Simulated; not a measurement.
# HRh3: a trial structure relaxed

Aim: relax a trial structure of HRh3 and see where it ends.

Program: an electronic-structure code. Level of theory: DFT PBE, scalar-relativistic, plane waves, PAW. These are calculated values, not measurements.

## 1. The structure to begin with

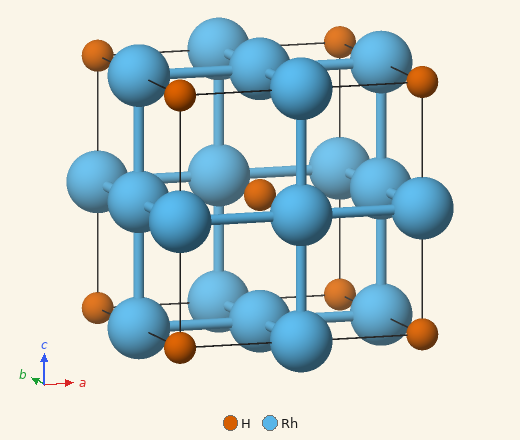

Start, viewed slightly off an axis; hydrogen orange, rhodium blue. Atoms on the faces are drawn again on the opposite ones. The cell drawn here is the conventional one.

Structure file:

```
CELL_PARAMETERS angstrom
-2.40724 2.40724 2.40724
2.40724 -2.40724 2.40724
2.40724 2.40724 -2.40724
ATOMIC_POSITIONS crystal
H 0.00000 0.00000 0.00000
Rh 0.00000 0.50000 0.50000
Rh 0.50000 0.00000 0.50000
Rh 0.50000 0.50000 0.00000
```

The cell is invented: random cell by space group and Wyckoff sites (Im-3m, No. 229). Lengths come from tabulated atomic sizes and are only a guess.

## 2. A first look at the guess

The input, input.yaml:

```yaml
crystal:
  lattice:
    - [-2.40723876, 2.40723876, 2.40723876]
    - [2.40723876, -2.40723876, 2.40723876]
    - [2.40723876, 2.40723876, -2.40723876]
  atoms:
    - { symbol: H, position: [0.0, 0.0, 0.0] }
    - { symbol: Rh, position: [0.0, 0.5, 0.5] }
    - { symbol: Rh, position: [0.5, 0.0, 0.5] }
    - { symbol: Rh, position: [0.5, 0.5, 0.0] }
basis:
  ecutwfc: 420
kpoints:
  mp_grid: { grid: [6, 6, 6] }
hamiltonian:
  xc: pbe
scf:
  occupations: { method: gaussian, width: 0.1 }
  lower_state_search: "off"
output:
  forces: true
  stress: true
  eigenvalues: true
```

Launch:

```
> dft run input.yaml --threads 1 --pin off --max-ram 2560MiB --backend cpu --events-out ev --progress --plain --runs-dir out
```

Log (excerpt; [...] marks lines left out):

```text
Warning: RAYON_NUM_THREADS=1 ignored (pool sized by the plan → 1); use --threads N
[...]
Pseudopotentials: kind: paw
Pseudopotential: H, paw, valence charge 1, recommended cutoff 420 eV (normal), H.paw
Pseudopotential: Rh, paw, valence charge 17, recommended cutoff 420 eV (normal), Rh.paw
Functional definition: PBE
[...]
Crystal: 4 atoms, lattice volume = 55.798 Å³
Basis set: ecut = 420 eV, 1061 PW (Γ), exchange–correlation on 60×60×60 points (8 copies of the dense FFT grid, shifted against one another)
Bands: 32, of which v1, the nominal top of the filled ones, is band 26 counted from 1 (25 counted from 0)
Symmetry: 48 space group operations
Space group: Im-3m (ITA 229), of the structure as read, at distance tolerance 3.8e-5 Å
k-points: 16 of 216
[...]
SCF iter   1: F=—  HF=-19219.622173 eV  |F-HF|=—  |Δ(HF+E_count)|=         —  Δρ=1.76e-2  dr2=4.99e-2  ethr=1.77e-3  ⟨swp⟩=5.5  Hψ=1875  notcnv=0
[...]
SCF iter   6: F=-19219.614385 eV  HF=-19219.614385 eV  |F-HF|=2.15e-8  |Δ(HF+E_count)|=   2.92e-7  Δρ=1.73e-5  dr2=8.20e-8  ethr=1.92e-10  ⟨swp⟩=4.4  Hψ=2091  notcnv=0
[...]
SCF converged after 6 iterations
Free energy (F): -19219.614385 eV
[...]
E sigma→0 (E₀):  -19219.595798 eV
Entropy (-TS):   -0.037175 eV (-9.294 meV/atom)
Fermi energy:    15.897174 eV
[...]
--- Forces (eV/Å), atoms counted from 1 ---
  atom   1  H     -0.00000000     0.00000000    -0.00000000
  atom   2  Rh     0.00000000    -0.00000000    -0.00000000
  atom   3  Rh     0.00000000    -0.00000000    -0.00000000
  atom   4  Rh     0.00000000    -0.00000000     0.00000000
[...]
--- Stress (GPa, compression-positive) ---
        4.930319      -0.000000       0.000000
       -0.000000       4.930319      -0.000000
        0.000000       0.000000       4.930319
  P = ⅓ Tr σ = 4.9303 GPa (49.303 kbar)
--- Band table (eV; the first three rows and the last of 16) ---
[...]
```

Run time: 1 s. Hardware: 1 thread of Intel Xeon Platinum 8488C (Sapphire Rapids), shared host; peak memory 0.34 GiB.

From the probe: pressure 4.9 GPa, largest force 0.00 eV/Å, gap on this mesh none (metal). A guess like this is first relaxed loosely on the coarse mesh.

## 3. Coarse relaxation

input.yaml, as its differences from that of step 2:

```diff
@@ -23 +23,6 @@
   eigenvalues: true
+relax:
+  adjacent_minimum: "off"
+  f_tol: 0.04
+  max_steps: 70
+  cell: { stress_tol: 0.4 }
```

Launch:

```
> dft run input.yaml --threads 1 --pin off --max-ram 2560MiB --backend cpu --events-out ev --progress --plain --runs-dir out
```

Log:

```text
Warning: RAYON_NUM_THREADS=1 ignored (pool sized by the plan → 1); use --threads N
Engine: dft, x86_64-unknown-linux-gnu
[... 4 set-up lines as earlier in the session ...]
  parameter kappa = 0.804
  parameter beta = 0.06672455060314922
  exchange = pbe_x(kappa = kappa, mu = beta*pi^2/3)
  correlation = pbe_c(beta = beta)
Crystal: 4 atoms, lattice volume = 55.798 Å³
Basis set: ecut = 420 eV, 1061 PW (Γ), exchange–correlation on 60×60×60 points (8 copies of the dense FFT grid, shifted against one another)
Bands: 32, of which v1, the nominal top of the filled ones, is band 26 counted from 1 (25 counted from 0)
[... 2 set-up lines as earlier in the session ...]
k-points: 16 of 216
Non-local potential: H, projectors of the file, l = 0: 2, l = 1: 1
Non-local potential: Rh, projectors of the file, l = 0: 3, l = 1: 2, l = 2: 2, l = 3: 1
PAW form: soft (Blöchl's): semilocal exchange-correlation on the pseudo side does not see the compensation charge
PAW one-centre angular grid: H, 110 points (default); XC on 64 Gauss nodes
PAW one-centre angular grid: Rh, 590 points (default); XC on 64 Gauss nodes
Initial density: superposition of atomic densities (neutral atoms: chi_scale 0, normalization atom), corrected by the library's trained network
Initial wavefunctions: pseudopotential atomic-orbital guess
Functional: x = pbe(κ = 0.804, μ = 0.2195149727645171), c = pbe(β = 0.06672455060314922)
SCF iter   1: F=—  HF=-19219.622173 eV  |F-HF|=—  |Δ(HF+E_count)|=         —  Δρ=1.76e-2  dr2=4.99e-2  ethr=1.77e-3  ⟨swp⟩=5.5  Hψ=1875  notcnv=0
preconditioner: auto → Kerker (q_TF=auto, 2.696 Å⁻¹)  [metal: Δε(μ)=0.031 eV  Ē_g=5.714 eV  σ=0.100 eV  W_gap=0.17  n_scr=18 (ndim 8)  ℏωp=26.3 eV  f_vac=0.000  D(μ)=7.31/eV (n_scr^D=86)]
SCF iter   2: F=—  HF=-19219.616725 eV  |F-HF|=—  |Δ(HF+E_count)|=   5.45e-3  Δρ=8.95e-3  dr2=1.34e-2  ethr=9.60e-5  ⟨swp⟩=1.2  Hψ=661  notcnv=0
SCF iter   3: F=—  HF=-19219.614395 eV  |F-HF|=—  |Δ(HF+E_count)|=   2.33e-3  Δρ=1.12e-3  dr2=4.77e-4  ethr=2.58e-5  ⟨swp⟩=2.5  Hψ=682  notcnv=0
SCF iter   4: F=—  HF=-19219.614384 eV  |F-HF|=—  |Δ(HF+E_count)|=   1.11e-5  Δρ=2.34e-4  dr2=2.55e-5  ethr=9.16e-7  ⟨swp⟩=2.0  Hψ=577  notcnv=0
SCF iter   5: F=—  HF=-19219.614385 eV  |F-HF|=—  |Δ(HF+E_count)|=   5.97e-7  Δρ=6.19e-5  dr2=1.77e-6  ethr=4.91e-8  ⟨swp⟩=2.0  Hψ=605  notcnv=0
SCF iter   6: F=-19219.614385 eV  HF=-19219.614385 eV  |F-HF|=2.15e-8  |Δ(HF+E_count)|=   2.92e-7  Δρ=1.73e-5  dr2=8.20e-8  ethr=1.92e-10  ⟨swp⟩=4.4  Hψ=2091  notcnv=0
SCF 1 converged in 6 iterations: F = -19219.614385 eV  dr2 = 8.20e-8
relax step   1: F+E_penalty+E_count = -19219.61438532 eV  Δ(F+E_penalty+E_count) = +0.000e0 eV  max|allowed force component| = 2.767e-29 eV/Å  Δτ_max = 0.0000 Å  P = +4.930 GPa  Ω = 55.798 Å³  (6 SCF iters, dr2 threshold 1.00e-7 eV, accepted)
Crystal: 4 atoms, lattice volume = 58.186 Å³
Basis set: ecut = 420 eV, 1157 PW (Γ), exchange–correlation on 60×60×60 points (8 copies of the dense FFT grid, shifted against one another)
Initial density: handed on by an earlier stage of this run
Initial wavefunctions: those handed on with the density
iter 1 solved again at ethr=6.06e-6 eV; its pass at ethr=3.10e-3 eV (dr2=3.15e-3 eV) is discarded
SCF iter   1: F=—  HF=-19219.635789 eV  |F-HF|=—  |Δ(HF+E_count)|=         —  Δρ=2.37e-3  dr2=3.49e-3  ethr=6.06e-6  ⟨swp⟩=1.1  Hψ=2269  notcnv=0
preconditioner: auto → Kerker (q_TF=auto, 2.678 Å⁻¹)  [metal: Δε(μ)=0.027 eV  Ē_g=5.466 eV  σ=0.100 eV  W_gap=0.15  n_scr=18 (ndim 8)  ℏωp=25.8 eV  f_vac=0.000  D(μ)=7.95/eV (n_scr^D=134)]
SCF iter   2: F=—  HF=-19219.635331 eV  |F-HF|=—  |Δ(HF+E_count)|=   4.58e-4  Δρ=1.27e-3  dr2=1.03e-3  ethr=6.06e-6  ⟨swp⟩=1.0  Hψ=512  notcnv=0
SCF iter   3: F=—  HF=-19219.635190 eV  |F-HF|=—  |Δ(HF+E_count)|=   1.40e-4  Δρ=2.41e-4  dr2=2.70e-5  ethr=1.98e-6  ⟨swp⟩=2.0  Hψ=656  notcnv=0
SCF iter   4: F=—  HF=-19219.635184 eV  |F-HF|=—  |Δ(HF+E_count)|=   6.88e-6  Δρ=5.59e-5  dr2=2.05e-6  ethr=5.19e-8  ⟨swp⟩=2.6  Hψ=831  notcnv=0
iter 5 did not close the SCF: its close was put off for the readings that it lacked (scf_convergence_deferred on its scf_iter line)
SCF iter   5: F=-19219.635184 eV  HF=-19219.635184 eV  |F-HF|=3.51e-8  |Δ(HF+E_count)|=   1.51e-7  Δρ=1.56e-5  dr2=1.03e-7  ethr=3.93e-9  ⟨swp⟩=2.2  Hψ=716  notcnv=0
SCF iter   6: F=-19219.635184 eV  HF=-19219.635184 eV  |F-HF|=1.21e-9  |Δ(HF+E_count)|=   4.56e-8  Δρ=4.43e-6  dr2=4.99e-9  ethr=1.97e-10  ⟨swp⟩=2.0  Hψ=1614  notcnv=0
SCF 2 converged in 6 iterations: F = -19219.635184 eV  dr2 = 4.99e-9
relax step   2: F+E_penalty+E_count = -19219.63518380 eV  Δ(F+E_penalty+E_count) = -2.080e-2 eV  max|allowed force component| = 2.668e-29 eV/Å  Δτ_max = 0.0000 Å  P = -1.639 GPa  Ω = 58.186 Å³  energy of the carried Pulay correction = -1.721e-3 eV  (6 SCF iters, dr2 threshold 4.00e-7 eV, accepted)
Crystal: 4 atoms, lattice volume = 57.572 Å³
iter 1 solved again at ethr=3.32e-7 eV; its pass at ethr=3.10e-3 eV (dr2=1.72e-4 eV) is discarded
SCF iter   1: F=—  HF=-19219.639030 eV  |F-HF|=—  |Δ(HF+E_count)|=         —  Δρ=6.23e-4  dr2=2.36e-4  ethr=3.32e-7  ⟨swp⟩=2.3  Hψ=2278  notcnv=0
preconditioner: auto → Kerker (q_TF=auto, 2.682 Å⁻¹)  [metal: Δε(μ)=0.030 eV  Ē_g=5.523 eV  σ=0.100 eV  W_gap=0.17  n_scr=18 (ndim 8)  ℏωp=25.9 eV  f_vac=0.000  D(μ)=7.83/eV (n_scr^D=134)]
SCF iter   2: F=—  HF=-19219.638996 eV  |F-HF|=—  |Δ(HF+E_count)|=   3.43e-5  Δρ=3.24e-4  dr2=6.52e-5  ethr=3.32e-7  ⟨swp⟩=1.4  Hψ=599  notcnv=0
SCF iter   3: F=—  HF=-19219.638987 eV  |F-HF|=—  |Δ(HF+E_count)|=   9.30e-6  Δρ=6.25e-5  dr2=1.99e-6  ethr=1.25e-7  ⟨swp⟩=2.0  Hψ=642  notcnv=0
iter 4 did not close the SCF: its close was put off for the readings that it lacked (scf_convergence_deferred on its scf_iter line)
SCF iter   4: F=-19219.638987 eV  HF=-19219.638987 eV  |F-HF|=9.11e-9  |Δ(HF+E_count)|=   1.25e-7  Δρ=1.27e-5  dr2=9.43e-8  ethr=3.83e-9  ⟨swp⟩=2.3  Hψ=694  notcnv=0
iter 5 did not close the SCF: its close was put off for the readings that it lacked (scf_convergence_deferred on its scf_iter line)
SCF iter   5: F=-19219.638987 eV  HF=-19219.638987 eV  |F-HF|=1.07e-9  |Δ(HF+E_count)|=   1.99e-8  Δρ=3.23e-6  dr2=5.53e-9  ethr=1.81e-10  ⟨swp⟩=2.6  Hψ=858  notcnv=0
SCF iter   6: F=-19219.638987 eV  HF=-19219.638987 eV  |F-HF|=3.64e-12  |Δ(HF+E_count)|=   2.11e-9  Δρ=1.16e-6  dr2=4.18e-10  ethr=1.06e-11  ⟨swp⟩=1.1  Hψ=1279  notcnv=0
SCF 3 converged in 6 iterations: F = -19219.638987 eV  dr2 = 4.18e-10
relax step   3: F+E_penalty+E_count = -19219.63898669 eV  Δ(F+E_penalty+E_count) = -3.803e-3 eV  max|allowed force component| = 2.611e-29 eV/Å  Δτ_max = 0.0000 Å  P = -0.100 GPa  Ω = 57.572 Å³  energy of the carried Pulay correction = -1.285e-3 eV  (6 SCF iters, dr2 threshold 4.00e-7 eV, accepted)
Initial wavefunctions: pseudopotential atomic-orbital guess (no wavefunctions were taken with the density)
iter 1 solved again at ethr=2.01e-7 eV; its pass at ethr=3.10e-3 eV (dr2=1.05e-4 eV) is discarded
SCF iter   1: F=—  HF=-19219.639268 eV  |F-HF|=—  |Δ(HF+E_count)|=         —  Δρ=6.07e-4  dr2=5.10e-6  ethr=2.01e-7  ⟨swp⟩=3.1  Hψ=3071  notcnv=0
preconditioner: auto → Kerker (q_TF=auto, 2.682 Å⁻¹)  [metal: Δε(μ)=0.030 eV  Ē_g=5.524 eV  σ=0.100 eV  W_gap=0.16  n_scr=18 (ndim 8)  ℏωp=25.9 eV  f_vac=0.000  D(μ)=7.83/eV (n_scr^D=134)]
SCF iter   2: F=—  HF=-19219.639974 eV  |F-HF|=—  |Δ(HF+E_count)|=   7.05e-4  Δρ=3.08e-4  dr2=1.28e-6  ethr=9.81e-9  ⟨swp⟩=1.0  Hψ=512  notcnv=0
SCF iter   3: F=—  HF=-19219.640221 eV  |F-HF|=—  |Δ(HF+E_count)|=   2.47e-4  Δρ=5.81e-6  dr2=5.96e-9  ethr=2.47e-9  ⟨swp⟩=2.0  Hψ=554  notcnv=0
iter 4 did not close the SCF: its close was put off for the readings that it lacked (scf_convergence_deferred on its scf_iter line)
SCF iter   4: F=-19219.640221 eV  HF=-19219.640221 eV  |F-HF|=6.11e-10  |Δ(HF+E_count)|=   3.83e-8  Δρ=1.57e-6  dr2=8.99e-10  ethr=1.15e-11  ⟨swp⟩=2.0  Hψ=922  notcnv=0
iter 5 did not close the SCF: its close was put off for the readings that it lacked (scf_convergence_deferred on its scf_iter line)
SCF iter   5: F=-19219.640221 eV  HF=-19219.640221 eV  |F-HF|=4.37e-11  |Δ(HF+E_count)|=  1.38e-10  Δρ=4.53e-7  dr2=8.58e-11  ethr=1.73e-12  ⟨swp⟩=2.7  Hψ=876  notcnv=0
SCF iter   6: F=-19219.640221 eV  HF=-19219.640221 eV  |F-HF|=7.28e-12  |Δ(HF+E_count)|=  7.28e-12  Δρ=8.77e-8  dr2=5.61e-12  ethr=1.00e-12  ⟨swp⟩=2.0  Hψ=1428  notcnv=0
SCF 4 converged in 6 iterations: F = -19219.640221 eV  dr2 = 5.61e-12
relax step   4: F+E_penalty+E_count = -19219.64022056 eV  Δ(F+E_penalty+E_count) = -1.234e-3 eV  max|allowed force component| = 2.641e-29 eV/Å  Δτ_max = 0.0000 Å  P = -0.106 GPa  Ω = 57.572 Å³  stress off target by 1.06e-1 GPa  SCF on the basis re-selected at this cell (its energy is not comparable with the rows above)  (6 SCF iters)
basis re-selected at this cell: Δ(F+E_penalty+E_count) = -1.234e-3 eV, ΔP = -0.006 GPa vs the last step (what re-selecting the basis moved, of the pressure what is left beyond the Pulay correction that the steps carried, after the strain that the cell walked since its last selection, with what the two solves' SCF thresholds leave and, on support functions, any second-order correction that the steps lacked; it is no measure of the basis error at this ecutwfc). This SCF's stress stands 1.06e-1 GPa from its target on what of the cell is left free (relax.cell.stress_tol is 4.00e-1 GPa) and its largest allowed force component is 2.64e-29 eV/Å (relax.f_tol is 4.00e-2 eV/Å): within both
SCF converged after 6 iterations
Free energy (F): -19219.640221 eV
Harris-Foulkes:  -19219.640221 eV  (|F-HF|=7.28e-12)
Internal energy: -19219.601081 eV  (E = F + TS)
E sigma→0 (E₀):  -19219.620651 eV
Entropy (-TS):   -0.039140 eV (-9.785 meV/atom)
Fermi energy:    15.211048 eV
--- Per-component energies (eV) ---
  E_band       = -590.881625
  E_kinetic    = 1731.339951
  E_local      = -6409.684733  (includes V_loc(G=0)·N_el)
  E_nonlocal   = 1075.824382
  E_hartree    = 2336.164252
  E_xc         = -669.126297
  E_vxc        = -839.749688  (∫ρ·V_xc dr)
  E_paw        = -10765.755296  (= ΣΔE_a)
  E_vpaw       = -820.942124  (= ΣTr[D̂ρ^β])
  E_aug_tail   = 0.001875  (compensation charges beyond the density's cutoff)
  E_ewald      = -6518.365215
  E_smearing   = -0.039140  (= −TS)
  E_closure    = -0.000000  (closes the sum)
  Σ components = -19219.640221   (vs F -19219.640221, Δ=0.00e0)
--- Forces (eV/Å), atoms counted from 1 ---
  atom   1  H      0.00000000    -0.00000000    -0.00000000
  atom   2  Rh    -0.00000000    -0.00000000    -0.00000000
  atom   3  Rh     0.00000000     0.00000000     0.00000000
  atom   4  Rh     0.00000000     0.00000000    -0.00000000
  max |Σ_I F_I| component: 8.88e-29 eV/Å
--- Stress (GPa, compression-positive) ---
       -0.105577       0.000000       0.000000
        0.000000      -0.105577       0.000000
       -0.000000      -0.000000      -0.105577
  P = ⅓ Tr σ = -0.1056 GPa (-1.056 kbar)
--- Band table (eV; the first three rows and the last of 16) ---
  k-point 0: bands = ["-63.3257", "-63.1309", "-63.1309", "-31.7329", "-31.7329", "-31.7329", "-30.9130", "-30.9130", "-30.9130", "-30.7145", "-30.7145", "-30.7145", "7.9849", "10.0180", "10.0180", "10.0454", "10.0454", "10.0454", "10.9328", "14.5069", "14.5069", "14.5069", "15.2044", "15.2044", "15.6775", "15.6775", "15.6775", "18.1381", "19.0877", "21.9278", "21.9278", "21.9278"]
  k-point 1: bands = ["-63.3141", "-63.1424", "-63.1312", "-31.7336", "-31.6705", "-31.6680", "-30.9257", "-30.9196", "-30.9081", "-30.7766", "-30.7733", "-30.7195", "8.3700", "10.1271", "10.1866", "10.3117", "10.3152", "10.3420", "11.1134", "14.1787", "14.2914", "14.2984", "14.9013", "14.9425", "15.2836", "15.5048", "15.5164", "17.1173", "18.0932", "20.3840", "21.8114", "22.0892"]
  k-point 2: bands = ["-63.2842", "-63.1722", "-63.1318", "-31.7350", "-31.4978", "-31.4899", "-31.0231", "-31.0126", "-30.8974", "-30.8770", "-30.8593", "-30.7304", "9.3322", "10.2951", "10.5255", "10.9244", "11.0565", "11.2741", "11.8611", "13.4875", "13.4932", "13.7859", "14.1415", "14.1905", "14.3802", "15.2363", "15.3668", "15.7395", "16.3391", "18.4436", "21.4575", "22.3531"]
  k-point 15: bands = ["-63.2587", "-63.2587", "-63.0698", "-31.7479", "-31.7479", "-31.7479", "-30.8817", "-30.8817", "-30.8817", "-30.7353", "-30.7353", "-30.7353", "9.7423", "10.0263", "10.4156", "10.4156", "11.1101", "11.1101", "11.1101", "14.0177", "14.0177", "14.0177", "15.4884", "15.4884", "15.7155", "15.7155", "15.7155", "15.8356", "15.8356", "15.8356", "17.8178", "21.2540"]
--- Relaxed structure (3 steps of the walk, 3 accepted, 1 SCFs on fresh bases) ---
  F+E_penalty+E_count = -19219.64022056 eV   max|allowed force component| = 2.641e-29 eV/Å   (the final SCF, on the basis selected at the relaxed cell)
  cell:  # Å, volume = 57.5716 Å³
    - [-2.4324802717601934, 2.4324802717601934, 2.4324802717601934]
    - [2.4324802717601934, -2.4324802717601934, 2.4324802717601934]
    - [2.4324802717601934, 2.4324802717601934, -2.4324802717601934]
  atoms:
    - { symbol: H, position: [-1.416768872217734e-35, 3.2554431801246306e-36, -2.924690153569858e-35] }
    - { symbol: Rh, position: [3.8220481405714184e-35, 0.5, 0.5] }
    - { symbol: Rh, position: [0.5, 7.270683376122086e-35, 0.5] }
    - { symbol: Rh, position: [0.5, 0.5, 9.015647552325716e-35] }
```

It took 4.4 s on 1 thread of Intel Xeon Platinum 8488C (Sapphire Rapids), shared host; peak memory 0.37 GiB.

Relaxation path:

```csv
step,energy from step 1 (eV/cell),largest force component (eV/Å),pressure (GPa),volume (Å³)
1,0.0000,0.0000,4.93,55.80
2,-0.0208,0.0000,-1.64,58.19
3,-0.0246,0.0000,-0.10,57.57
4,-0.0258,0.0000,-0.11,57.57
```

Step 1 is the start. Step 4 repeats the geometry before it on a plane-wave basis chosen anew for that cell, so its energy need not be comparable with the rows above.

Lengths and angles in the start's conventional setting:

|  | before | after | change |
| --- | --- | --- | --- |
| a (Å) | 4.814 | 4.865 | +1.0 % |
| b (Å) | 4.814 | 4.865 | +1.0 % |
| c (Å) | 4.814 | 4.865 | +1.0 % |
| volume (Å³/atom) | 13.95 | 14.39 | +3.2 % |
| shortest distance (Å) | 2.407 | 2.432 | +1.0 % |
| space group (0.01 Å) | Im-3m | Im-3m | same |

Forces and stress were held to the start's 48 operations: a distortion of lower symmetry was not tested.

## 4. Spin check on a coarse mesh

The input, input.yaml:

```yaml
crystal:
  lattice:
    - [-2.4324802718, 2.4324802718, 2.4324802718]
    - [2.4324802718, -2.4324802718, 2.4324802718]
    - [2.4324802718, 2.4324802718, -2.4324802718]
  atoms:
    - { symbol: H, position: [0.0, 0.0, 0.0] }
    - { symbol: Rh, position: [0.0, 0.5, 0.5], spin: 1.0 }
    - { symbol: Rh, position: [0.5, 0.0, 0.5], spin: 1.0 }
    - { symbol: Rh, position: [0.5, 0.5, 0.0], spin: 1.0 }
basis:
  ecutwfc: 420
kpoints:
  mp_grid: { grid: [6, 6, 6] }
hamiltonian:
  xc: pbe
scf:
  occupations: { method: gaussian, width: 0.1 }
  lower_state_search: "off"
output:
  forces: true
  stress: true
  eigenvalues: true
  populations: true
magnetization:
  spin_polarized: true
```

Launch:

```
> dft run input.yaml --threads 1 --pin off --max-ram 2560MiB --backend cpu --events-out ev --progress --plain --runs-dir out
```

Log (excerpt; [...] marks lines left out):

```text
[...]
SCF converged after 14 iterations
Magnetization: 2.6605 μB (27.3302 up, 24.6698 down)
Absolute magnetization: 2.7174 μB (∫|ρ↑−ρ↓|, with the PAW one-centre terms)
Spin contamination: 0.0128 ħ² per cell (⟨S²⟩ above its minimum at these occupations)
Per-site moments (μB) at R_I (Å): [(-0.005063159690048196, 1.0033981121175), (0.8226921869585351, 1.0033981121175), (0.8226921869585355, 1.0033981121175), (0.8226921869585349, 1.0033981121175)]
Free energy (F): -19219.656610 eV
[...]
E sigma→0 (E₀):  -19219.643614 eV
Entropy (-TS):   -0.025991 eV (-6.498 meV/atom)
Fermi energy:    15.183847 eV
[...]
--- Forces (eV/Å), atoms counted from 1 ---
  atom   1  H     -0.00000000     0.00000000     0.00000000
  atom   2  Rh     0.00000000    -0.00000000    -0.00000000
  atom   3  Rh     0.00000000     0.00000000     0.00000000
  atom   4  Rh     0.00000000    -0.00000000     0.00000000
[...]
--- Stress (GPa, compression-positive) ---
        2.137354      -0.000000      -0.000000
        0.000000       2.137354       0.000000
       -0.000000       0.000000       2.137354
  P = ⅓ Tr σ = 2.1374 GPa (21.374 kbar)
--- Band table (eV; the first three rows and the last of 32) ---
[...]
--- Löwdin populations: 4 sites ---
  site symbol       q [e]    m [muB]
     0      H      1.0780    -0.0143
     1     Rh     16.9019     0.8981
     2     Rh     16.9019     0.8981
     3     Rh     16.9019     0.8981
  spilling = 0.004162 (of n_electrons = 52.000000)
```

Wall time 3.8 s (1 thread of Intel Xeon Platinum 8488C (Sapphire Rapids), shared host); peak memory 0.36 GiB.

Site by site:

```csv
atom,moment in the atom's sphere (μB),Löwdin electrons
H1,-0.01,1.08
Rh2,0.82,16.90
Rh3,0.82,16.90
Rh4,0.82,16.90
```

The Löwdin counts miss 0.22 of the 52 electrons, which the atomic orbitals do not span, so they are no charges.

The same cell is solved with trial moments on Rh. The largest site moment that stays is 0.82 μB and the cell's total 2.66 μB. The workflow keeps spin only above 0.25 μB on a site, so spin is kept from here on.

(Continued in part 2 of 2.)
